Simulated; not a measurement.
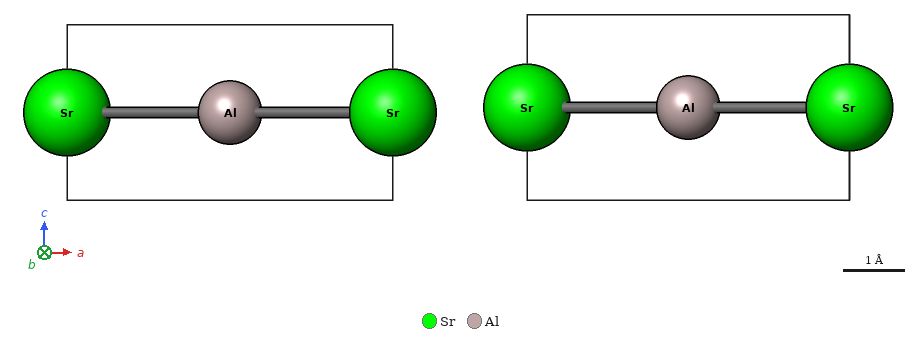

Two geometries of solid SrAl$_{3}$ (a generated structure, set up in P6/mmm) (coarse preliminary run), drawn at one scale. One is the start of a relaxation, the other its converged end. Style: ball-and-stick. Shown: the cell of the calculation, along the b axis.

Level of theory: DFT PBE, scalar-relativistic, plane waves, PAW. Settings: plane-wave cutoff 420 eV; k-point mesh 3 × 3 × 6; occupations gaussian; smearing width 0.1 eV; no spin polarisation; cell and atoms relaxed; force threshold 0.04 eV/Å; at most 70 steps.

Question: Which one is relaxed?

Answer: The right one is the relaxed one. No atom moves by more than 0.005 Å relative to the cell. Cell: a = b 6.205 → 6.139 Å (−1.1 %), c 2.897 → 3.062 Å (+5.7 %). Volume +3.5 %. Near-neighbour distances that change, for instance: Sr–Sr 2.897 → 3.062 Å, Al–Al 2.897 → 3.062 Å, Al–Sr 3.103 → 3.070 Å. The space group stays P6/mmm (No. 191). Over 3 accepted moves (5 points after the start) the energy falls by 15.4 meV per atom. All forces vanish by symmetry, so only the cell relaxes. Pressure: 0.58 GPa at the start and 0.06 GPa at the end. The line search rejected the trial step at point 2 of the run. At 1 point the geometry stayed and the basis and grid were re-selected for the new cell (energy shift of 0.3 meV per atom at most each time). Cost: 8.2 s on 1 thread of Intel(R) Xeon(R) CPU @ 2.80GHz (Skylake/Cascade Lake), on a shared host, peak memory 0.4 GiB.
